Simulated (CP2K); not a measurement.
# Core excitations of benzofuran

Aim: the absorption lines of gas-phase benzofuran (O K edge), atom by atom, and how they depend on functional, basis and the core-level correction.

Method: linear-response TDDFT with core-valence separation, all-electron GAPW, in CP2K 2026.2.

## (1) Set-up

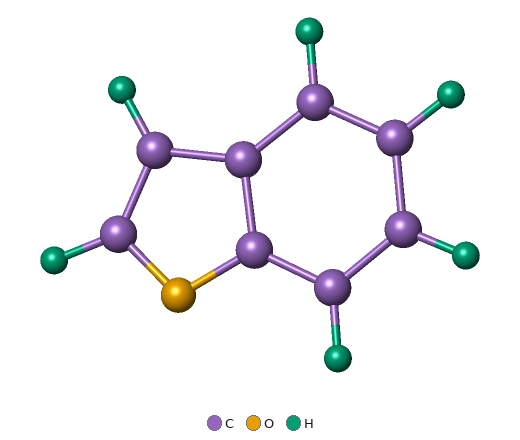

The cell as given, tilted (carbon purple, oxygen orange, hydrogen teal).

Bond lengths: C1–C2 1.398 Å, C2–C3 1.399 Å, C3–C4 1.393 Å, C4–O5 1.362 Å, O5–C6 1.359 Å, C6–C7 1.376 Å, C4–C8 1.390 Å, C7–C8 1.420 Å, C1–C9 1.403 Å, C8–C9 1.406 Å, C1–H10 1.088 Å, C2–H11 1.088 Å, C3–H12 1.083 Å, C6–H13 1.081 Å. Angles: C1–C2–C3 121.1°, C1–C2–H11 119.5°, C3–C2–H11 119.3°, C2–C1–C9 121.1°, C2–C1–H10 119.5°, C9–C1–H10 119.4°, C2–C3–C4 116.5°, C2–C3–H12 122.2°, C4–C3–H12 121.3°, C3–C4–O5 125.6°, C3–C4–C8 124.1°, O5–C4–C8 110.3°, C4–O5–C6 106.9°, O5–C6–C7 110.7°.

## (2) Relaxing the start structure

The start structure is a rough guess, built from the bonding pattern.

run.inp reads:

```
&GLOBAL
  PROJECT mol
  RUN_TYPE GEO_OPT
  PRINT_LEVEL LOW
  PREFERRED_DIAG_LIBRARY SCALAPACK
&END GLOBAL
&MOTION
  &GEO_OPT
    OPTIMIZER BFGS
    MAX_ITER 60
    MAX_FORCE 6.0E-4
    MAX_DR 6.0E-3
    RMS_DR 3.0E-3
  &END GEO_OPT
&END MOTION
&FORCE_EVAL
  &DFT
    BASIS_SET_FILE_NAME BASIS_MOLOPT_UZH
    POTENTIAL_FILE_NAME POTENTIAL_UZH
    CHARGE 0
    &MGRID
      CUTOFF 320
      REL_CUTOFF 40
    &END MGRID
    &SCF
      EPS_SCF 1.0E-6
      MAX_SCF 60
    &END SCF
    &XC
      &XC_FUNCTIONAL PBE
      &END XC_FUNCTIONAL
    &END XC
  &END DFT
  &SUBSYS
    &CELL
      ABC 14 14 14
      PERIODIC XYZ
    &END CELL
    &TOPOLOGY
      &CENTER_COORDINATES
      &END CENTER_COORDINATES
    &END TOPOLOGY
    &COORD
      C    -1.899500   -0.769200   -0.046400
      C    -2.019000    0.609400    0.151800
      C    -0.888600    1.429600    0.230500
      C     0.346400    0.798700    0.101300
      O     1.559900    1.415700    0.148600
      C     2.500700    0.449700   -0.018200
      C     1.909000   -0.783200   -0.172700
      C     0.507600   -0.568100   -0.096600
      C    -0.640900   -1.375700   -0.173000
      H    -2.796200   -1.382800   -0.103600
      H    -3.007500    1.054100    0.246700
      H    -0.961400    2.499100    0.383600
      H     3.526000    0.791700   -0.003500
      H     2.423200   -1.721500   -0.321700
      H    -0.559800   -2.447300   -0.326700
    &END COORD
    &KIND C
      BASIS_SET TZV2P-MOLOPT-PBE-GTH-q4
      POTENTIAL GTH-PBE-q4
    &END KIND
    &KIND O
      BASIS_SET TZV2P-MOLOPT-PBE-GTH-q6
      POTENTIAL GTH-PBE-q6
    &END KIND
    &KIND H
      BASIS_SET TZV2P-MOLOPT-PBE-GTH-q1
      POTENTIAL GTH-PBE-q1
    &END KIND
  &END SUBSYS
&END FORCE_EVAL
```

Launch:

```bash
$ OMP_NUM_THREADS=2 cp2k.psmp -i run.inp -o run.out
```

Numbers of over 12 decimals in the logs are rounded to 6 here.

The log of the run:

```text
 [... set-up and first SCF ...]
    18 DIIS/Diag.  0.12E-05    1.6     0.00000092       -65.0682351622 -1.24E-12
  *** SCF run converged in    18 steps ***
  Electronic density on regular grids:        -43.9999999930        0.0000000070
  Core density on regular grids:               43.9999999969       -0.0000000031
  Total charge density on r-space grids:        0.0000000039
  Total charge density g-space grids:           0.0000000039
  Overlap energy of the core charge distribution:               3.99123e-06
[...]
Total charge density on r-space grids:        0.0000000175
  Total charge density g-space grids:           0.0000000175
  Overlap energy of the core charge distribution:               3.79522e-06
  Self energy of the core charge distribution:               -156.633220
  Core Hamiltonian energy:                                     48.130074
  Hartree energy:                                              62.973183
  Exchange-correlation energy:                                -19.540432
  Total energy:                                               -65.070392
 ENERGY| Total FORCE_EVAL ( QS ) energy [hartree]            -65.070392
```

It took 3.9 min on 2 threads of Arm Neoverse V2, shared host; peak memory 1.6 GiB; 6.6 min of CPU time.

The optimisation converged. Bond lengths (Å): C1–C2 1.409, C1–C9 1.395, C2–C3 1.397, C3–C4 1.391, C4–O5 1.380, C4–C8 1.411, O5–C6 1.385, C6–C7 1.361, C7–C8 1.443, C8–C9 1.406, C–H 1.084 to 1.090.

## (3) O K edge, PBEh(45%), aug-cc-pVDZ

One atom of each bonding pattern is excited: O5 (bonded to 2 C).

run.inp reads:

```
&GLOBAL
  PROJECT mol
  RUN_TYPE ENERGY
  PRINT_LEVEL LOW
  PREFERRED_DIAG_LIBRARY SCALAPACK
&END GLOBAL
&FORCE_EVAL
  &DFT
    BASIS_SET_FILE_NAME EMSL_BASIS_SETS
    POTENTIAL_FILE_NAME POTENTIAL
    AUTO_BASIS RI_XAS MEDIUM
    CHARGE 0
    &MGRID
      CUTOFF 300
      REL_CUTOFF 50
      NGRIDS 5
    &END MGRID
    &QS
      METHOD GAPW
    &END QS
    &POISSON
      PERIODIC NONE
      PSOLVER WAVELET
    &END POISSON
    &SCF
      SCF_GUESS ATOMIC
      EPS_SCF 1.0E-07
      MAX_SCF 60
    &END SCF
    &XC
      &XC_FUNCTIONAL
        &HYB_GGA_XC_PBEH
          _BETA 0.45
        &END HYB_GGA_XC_PBEH
      &END XC_FUNCTIONAL
      &HF
        FRACTION 0.45
        &MEMORY
          MAX_MEMORY 6000
        &END MEMORY
      &END HF
    &END XC
    &XAS_TDP
      &DONOR_STATES
        DEFINE_EXCITED BY_INDEX
        ATOM_LIST 5
        STATE_TYPES 1s
        N_SEARCH 9
        LOCALIZE
      &END DONOR_STATES
      TAMM_DANCOFF T
      N_EXCITED 30
      GRID O 150 200
      &KERNEL
        RI_REGION 3
        &XC_FUNCTIONAL
          &HYB_GGA_XC_PBEH
            _BETA 0.45
          &END HYB_GGA_XC_PBEH
        &END XC_FUNCTIONAL
        &EXACT_EXCHANGE
          FRACTION 0.45
        &END EXACT_EXCHANGE
      &END KERNEL
    &END XAS_TDP
    &LOCALIZE
    &END LOCALIZE
  &END DFT
  &SUBSYS
    &CELL
      ABC 15 15 15
      PERIODIC NONE
    &END CELL
    &TOPOLOGY
      &CENTER_COORDINATES
      &END CENTER_COORDINATES
    &END TOPOLOGY
    &COORD
      C    -1.898458   -0.768018   -0.038413
      C    -2.019461    0.622146    0.157009
      C    -0.893153    1.445771    0.225621
      C     0.339096    0.815459    0.090687
      O     1.570489    1.436767    0.126694
      C     2.504266    0.426706   -0.034901
      C     1.922143   -0.795492   -0.172145
      C     0.498671   -0.573918   -0.096727
      C    -0.651400   -1.379596   -0.164623
      H    -2.801429   -1.376086   -0.089584
      H    -3.009665    1.065026    0.260520
      H    -0.969168    2.520800    0.379055
      H     3.537419    0.754780   -0.027697
      H     2.442656   -1.737737   -0.304706
      H    -0.572005   -2.456608   -0.310791
    &END COORD
    &KIND C
      BASIS_SET aug-cc-pVDZ
      POTENTIAL ALL
    &END KIND
    &KIND O
      BASIS_SET aug-cc-pVDZ
      POTENTIAL ALL
    &END KIND
    &KIND H
      BASIS_SET aug-cc-pVDZ
      POTENTIAL ALL
    &END KIND
  &END SUBSYS
&END FORCE_EVAL
```

The log of the run:

```text
[banner, memory and clock lines left out]
 [... set-up lines ...]
 [... banner ...]
 TOTAL NUMBERS AND MAXIMUM NUMBERS
  Total number of            - Atomic kinds:                                   3
                             - Atoms:                                         15
                             - Shell sets:                                   102
                             - Shells:                                       111
                             - Primitive Cartesian functions:                195
                             - Cartesian basis functions:                    279
                             - Spherical basis functions:                    261
  Maximum angular momentum of the orbital basis functions:                     2
 SCF PARAMETERS         Density guess:                                    ATOMIC
                        max_scf:                                              60
                        max_scf_history:                                       0
                        max_diis:                                              4
                        eps_scf:                                        1.00E-07
                        eps_scf_history:                                0.00E+00
                        eps_diis:                                       1.00E-01
                        eps_eigval:                                     1.00E-05
                        level_shift [a.u.]:                             0.000000
                        Mixing method:                           DIRECT_P_MIXING
                        No outer SCF
 Extrapolation method: initial_guess
 Number of electrons:                                                         62
 Number of occupied orbitals:                                                 31
 Number of molecular orbitals:                                                31
 Number of orbital functions:                                                261
 Number of independent orbital functions:                                    261
 SCF WAVEFUNCTION OPTIMIZATION
  Step     Update method      Time    Convergence         Total energy    Change
     1 P_Mix/Diag. 0.40E+00   33.8     6.03358195      -386.3925612861 -3.86E+02
     2 P_Mix/Diag. 0.40E+00    5.7     3.48406563      -384.8185841436  1.57E+00
     3 P_Mix/Diag. 0.40E+00    5.8     2.06745804      -384.0857268255  7.33E-01
     4 P_Mix/Diag. 0.40E+00    5.7     1.23082837      -383.7262111001  3.60E-01
     5 P_Mix/Diag. 0.40E+00    5.7     0.73366547      -383.5402916887  1.86E-01
     6 P_Mix/Diag. 0.40E+00    5.7     0.43658262      -383.4397838186  1.01E-01
     7 P_Mix/Diag. 0.40E+00    5.6     0.25897151      -383.3835833287  5.62E-02
     8 P_Mix/Diag. 0.40E+00    5.6     0.15297187      -383.3513946895  3.22E-02
     9 P_Mix/Diag. 0.40E+00    5.6     0.08990627      -383.3326561631  1.87E-02
    10 DIIS/Diag.  0.80E-03    5.6     0.05312738      -383.3216300339  1.10E-02
    11 DIIS/Diag.  0.30E-04    5.6     0.00011512      -383.3054270071  1.62E-02
    12 DIIS/Diag.  0.23E-04    5.6     0.00020217      -383.3054270157 -8.59E-09
    13 DIIS/Diag.  0.17E-04    5.7     0.00008614      -383.3054270189 -3.18E-09
    14 DIIS/Diag.  0.18E-05    5.7     0.00000514      -383.3054270196 -6.97E-10
    15 DIIS/Diag.  0.67E-06    5.8     0.00000407      -383.3054270196 -2.04E-11
    16 DIIS/Diag.  0.54E-06    5.8     0.00000231      -383.3054270196 -3.18E-12
    17 DIIS/Diag.  0.29E-06    5.8     0.00000046      -383.3054270196 -3.98E-13
    18 DIIS/Diag.  0.74E-07    5.8     0.00000007      -383.3054270196 -3.41E-13
  *** SCF run converged in    18 steps ***
  Electronic density on regular grids:        -45.2530758826       16.7469241174
  Core density on regular grids:               62.0000000000       -0.0000000000
  Hard and soft densities (Lebedev):         -377.3024817564     -360.5555570843
  Total Rho_soft + Rho1_hard - Rho1_soft      -62.0000005547
  Total charge density (r-space):              -0.0000005547
  Total Rho_soft + Rho0_soft (g-space):        -0.0000006492
  Overlap energy of the core charge distribution:               1.52531e-05
  Self energy of the core charge distribution:               -314.274937
  Core Hamiltonian energy:                                    -62.412438
  Hartree energy:                                             119.846219
  Exchange-correlation energy:                                -12.021124
  Hartree-Fock Exchange energy:                               -23.310464
  GAPW| Exc from hard and soft atomic rho1:                   -18.466854
  GAPW| local Eh = 1 center integrals:                        -72.665844
  Total energy:                                              -383.305427
  !===========================================================================!
  !                              XAS TDP                                      !
  !    Starting TDDFPT driven X-rays absorption spectroscopy calculations     !
  !===========================================================================!
  # Create and initialize the XAS_TDP environment
 LOCALIZE| The spread relative to a set of orbitals is computed
 LOCALIZE| Orbitals to be localized: Those with index between          1 and        9
 LOCALIZE| Spread defined by the Berry phase operator
 LOCALIZE| Optimal unitary transformation generated by Jacobi algorithm
  XAS_TDP| Reference calculation: Restricted Closed-Shell Kohn-Sham
  XAS_TDP| Tamm-Dancoff Approximation (TDA): On
  XAS_TDP| Transition Dipole Representation: VELOCITY
  XAS_TDP| EPS_PGF_XAS: 1.0E-05 (= EPS_PGF_ORB)
  XAS_TDP| EPS_FILTER: 1.0E-10
  XAS_TDP| Radial Grid(s) Info: Kind,  na,  nr
                                   O, 150, 200
  XAS_TDP| RI Region's Radius:  3.00 Ang
  XAS_TDP| XC Kernel Functional(s) used for the kernel:
 [... set-up lines ...]
  XAS_TDP| Exact Exchange Kernel: Yes
  EXACT_EXCHANGE| Scale: 0.450
  EXACT_EXCHANGE| Potential : Coulomb
  EXACT_EXCHANGE| EPS_SCREENING: 1.0E-08
  XAS_TDP| Overlap matrix occupation:  1.00
  # Localizing core orbitals for better identification
    Spread Functional     sum_in -w_i ln(|z_in|^2)    sum_in w_i(1-|z_in|^2)
                          sum_in w_i(1-|z_in|^2)/n
    Initial Spread (Berry) :                 5.9574393741        5.7211378698
                                             0.6356819855
    Localization by iterative Jacobi rotation
    Localization  for spin   1 converged in      3 iterations
    Spread Functional     sum_in -w_i ln(|z_in|^2)    sum_in w_i(1-|z_in|^2)
                          sum_in w_i(1-|z_in|^2)/n
    Total Spread (Berry) :                   0.8411345990        0.8404764804
                                             0.0933862756
  # Diagonalize localized MOs wrt the KS matrix in the subspace of each excited
    atom for better donor state identification.
  # Assign the relevant subset of the    9  lowest energy MOs to excited atoms
                    Associated    Associated        Distance to   MO spread (Ang^2)
  Spin  MO index    atom index     atom kind    MO center (Ang)   -w_i ln(|z_ij|^2)
     1         1             5             O          1.168E-04           1.498E-02
  # Integrating the xc kernel on the atomic grids ...
      Excited atom, natoms in RI_REGION:
                 5                    8
  # Computing the RI 3-center Coulomb integrals ...
  # Computing the RI 3-center Exchange integrals for batch    1(/   1) of 1 atoms of kind: O
  # Start of calculations for donor state of type 1s for atom   5 of kind O
    The following localized MO(s) have been associated with the donor state(s)
    based on the overlap with the components of a minimal STO basis:
                                             Spin   MO index     overlap(sum)
                                                1          1          0.99448
    The next best overlap for spin 1 is 0.00000 for MO with index    1
    Mulliken population analysis retricted to the associated MO(s) yields:
                                                  Spin  MO index     charge
                                                     1         1      0.994
    Calculations done:
    First singlet XAS excitation energy (eV):                530.978495
  !===========================================================================!
  !     End of TDDFPT driven X-rays absorption spectroscopy calculations      !
  !===========================================================================!
 ENERGY| Total FORCE_EVAL ( QS ) energy [hartree]           -383.305427
```

Wall time 2.3 min (2 threads); peak memory 3.9 GiB; 4.2 min of CPU time.

261 basis functions. The leading line of an atom is its first one with 35 % of the strongest within 2.5 eV of its lowest line over the strength cut. The first lines with a strength over 0.0015, states within 0.01 eV together:

```tsv
atom	energy (eV)	states	strength, one atom
O5 (bonded to 2 C)	530.98	1	0.0222
	532.74	1	0.0020
	533.86	1	0.0114
	534.02	1	0.0105
	534.18	1	0.0026
	534.50	1	0.0256
	534.96	1	0.0052
```

On this uncorrected scale the thresholds (GW2X ionisation energy less its shift, from the run below) lie at O5 534.9 eV; lines above them are discretised continuum.

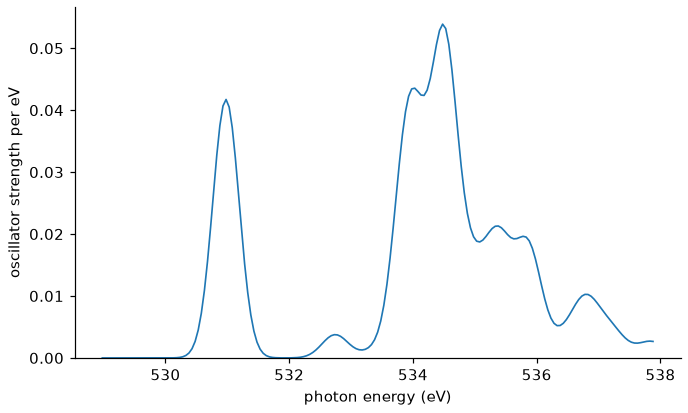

The O K spectrum of all atoms, Gaussian full width 0.5 eV.

## (4) GW2X correction, O K edge

Changed: GW2X switched on. The orbitals of the earlier run with this functional and basis are copied in, so most of the SCF is skipped.

run.inp, as its differences from that of step 3:

```diff
@@ -25,3 +25,3 @@
     &SCF
-      SCF_GUESS ATOMIC
+      SCF_GUESS RESTART
       EPS_SCF 1.0E-07
@@ -64,2 +64,4 @@
       &END KERNEL
+      &GW2X
+      &END GW2X
     &END XAS_TDP
```

The log of the run:

```text
 [... SCF ...]
 Total energy:                                              -383.305427
 [...]
  # Start of calculations for donor state of type 1s for atom   5 of kind O
    The following localized MO(s) have been associated with the donor state(s)
    based on the overlap with the components of a minimal STO basis:
                                             Spin   MO index     overlap(sum)
                                                1          1          0.99448
    The next best overlap for spin 1 is 0.00000 for MO with index    1
    Mulliken population analysis retricted to the associated MO(s) yields:
                                                  Spin  MO index     charge
                                                     1         1      0.994
    - GW2X correction for donor MO with spin  1 and MO index    1:
                             iteration                convergence (eV)
                                     1                       16.649756
                                     2                        5.279702
                                     3                        0.167829
                                     4                        0.000135
      Final GW2X shift for this donor MO (eV):   4.411984
    Calculations done:
    First singlet XAS excitation energy (eV):                535.390477
    Ionization potentials for XPS (GW2X):                    539.321273
  !===========================================================================!
  !     End of TDDFPT driven X-rays absorption spectroscopy calculations      !
  !===========================================================================!
 ENERGY| Total FORCE_EVAL ( QS ) energy [hartree]           -381.308015
```

It took 52 s on 2 threads; peak memory 4.1 GiB.

The closing ENERGY line (-381.308 Ha) differs from the SCF total energy (-383.305 Ha); it is printed after the GW2X step and isn't used here.

Against PBEh(45%) in aug-cc-pVDZ, the leading line moves by +4.41 eV, to 535.39 eV.

```tsv
atom	GW2X shift (eV)	core ionisation energy (eV)	leading line (eV)	term value (eV)
O5	4.41	539.32	535.39	3.93
```

## (5) Another functional, O K edge

Changed: functional from PBEh(45%) to BHandHLYP.

run.inp, as its differences from that of step 3:

```diff
@@ -31,8 +31,7 @@
       &XC_FUNCTIONAL
-        &HYB_GGA_XC_PBEH
-          _BETA 0.45
-        &END HYB_GGA_XC_PBEH
+        &HYB_GGA_XC_BHANDHLYP
+        &END HYB_GGA_XC_BHANDHLYP
       &END XC_FUNCTIONAL
       &HF
-        FRACTION 0.45
+        FRACTION 0.5
         &MEMORY
@@ -56,8 +55,7 @@
         &XC_FUNCTIONAL
-          &HYB_GGA_XC_PBEH
-            _BETA 0.45
-          &END HYB_GGA_XC_PBEH
+          &HYB_GGA_XC_BHANDHLYP
+          &END HYB_GGA_XC_BHANDHLYP
         &END XC_FUNCTIONAL
         &EXACT_EXCHANGE
-          FRACTION 0.45
+          FRACTION 0.5
         &END EXACT_EXCHANGE
```

The log of the run:

```text
 [... SCF ...]
 Total energy:                                              -383.487739
 [...]
  # Start of calculations for donor state of type 1s for atom   5 of kind O
    The following localized MO(s) have been associated with the donor state(s)
    based on the overlap with the components of a minimal STO basis:
                                             Spin   MO index     overlap(sum)
                                                1          1          0.99452
    The next best overlap for spin 1 is 0.00000 for MO with index    1
    Mulliken population analysis retricted to the associated MO(s) yields:
                                                  Spin  MO index     charge
                                                     1         1      0.995
    Calculations done:
    First singlet XAS excitation energy (eV):                533.623111
  !===========================================================================!
  !     End of TDDFPT driven X-rays absorption spectroscopy calculations      !
  !===========================================================================!
 ENERGY| Total FORCE_EVAL ( QS ) energy [hartree]           -383.487739
```

The job ended after 2.5 min (2 threads; peak memory 3.9 GiB; 4.5 min of CPU time).

Against PBEh(45%) in aug-cc-pVDZ, the leading line moves by +2.64 eV, to 533.62 eV. The next line of O5 over the strength cut lies 1.93 eV higher, against 1.76.

(Continued in part 2 of 2.)

[Banner, clock and machine lines of the logs are left out without a mark of their own.]

[Logs are printed without paths, hosts, clocks, repeated set-up lines and the standing remarks that a program may print on its own settings, such as how far it seeks lower states.]

[Hosts, paths, dates, database ids (printed as entryN), source tags and the programs' standing remarks are cut or masked in the printed files.]
